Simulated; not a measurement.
# Single-point calculation of GeSiH6

System: GeSiH6.
Method: HF/def2-TZVP, RHF.

The geometry was optimised with B3LYP/def2-SVP.

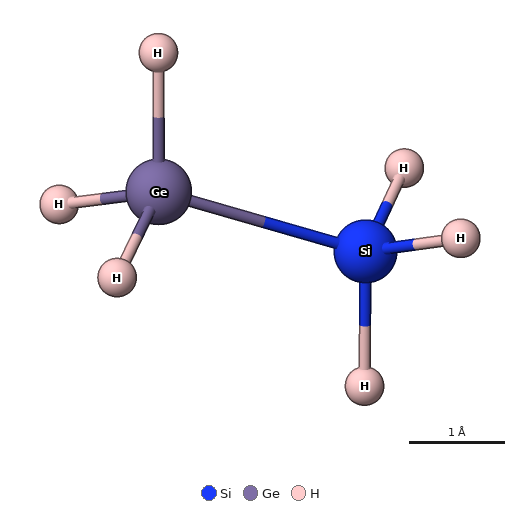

Figure 1. The structure as given in the input (ball-and-stick view, seen at a tilt). Sticks mark near contacts. Bond lengths as drawn: Ge–H 1.54 Å, Ge–Si 2.40 Å and H–Si 1.49 Å.

**The input**
```yaml
crystal:
  periodic: [false, false, false]
  atoms:
    - symbol: Si
      position_ang: [-0.521654, 0.390355, -1.019409]
    - symbol: Ge
      position_ang: [0.533965, -0.396586, 0.985032]
    - symbol: H
      position_ang: [-1.905021, 0.864331, -0.719911]
    - symbol: H
      position_ang: [-0.597639, -0.709084, -2.026145]
    - symbol: H
      position_ang: [0.258734, 1.521899, -1.601347]
    - symbol: H
      position_ang: [0.624147, 0.732254, 2.034881]
    - symbol: H
      position_ang: [1.965287, -0.895235, 0.689620]
    - symbol: H
      position_ang: [-0.265620, -1.565033, 1.601479]
basis:
  gaussian: {orbitals: def2-TZVP}
hamiltonian: {xc: hf}
```

Hardware: 1 thread of Arm Neoverse V1, 24 GiB of memory available, shared host.

Launch command:
```bash
dft run in.yaml --threads 1 --pin off --max-ram 3480MiB --events-out events.jsonl --progress --plain --runs-dir runs
```

**Log**
```
Functional definition: HF
  name "HF"
  exchange = exact_x
  correlation = 0
1037 factors; their error is unknown
mean field evaluation 1: about -64428.5113 eV, gradient 1.4e1 eV
mean field evaluation 2: about -64429.4879 eV, gradient 5.0e0 eV
mean field evaluation 4: about -64429.6034 eV, gradient 2.9e-1 eV
mean field evaluation 8: about -64430.8794 eV, gradient 5.0e-1 eV
mean field -64430.87957354 eV, -2367.7911515087 hartree, gradient 7.7e-6 eV, S^2 0.000000; 0 other end points of the search recorded, 0 dependent functions left out
reference -64430.87957354 eV, -2367.7911515087 hartree; 26, 26 occupied and 95, 95 virtual orbitals, 1037 factors
Total energy: -64430.87957354 eV, -2367.7911515087 hartree
```

**Key numbers**

| quantity | value |
| --- | --- |
| outcome | converged |
| total energy | −2367.791152 hartree |
| basis functions | 121 |
| SCF solution under orbital rotations | stable |
| wall time | 1.4 s |
| peak memory | 0.21 GiB |
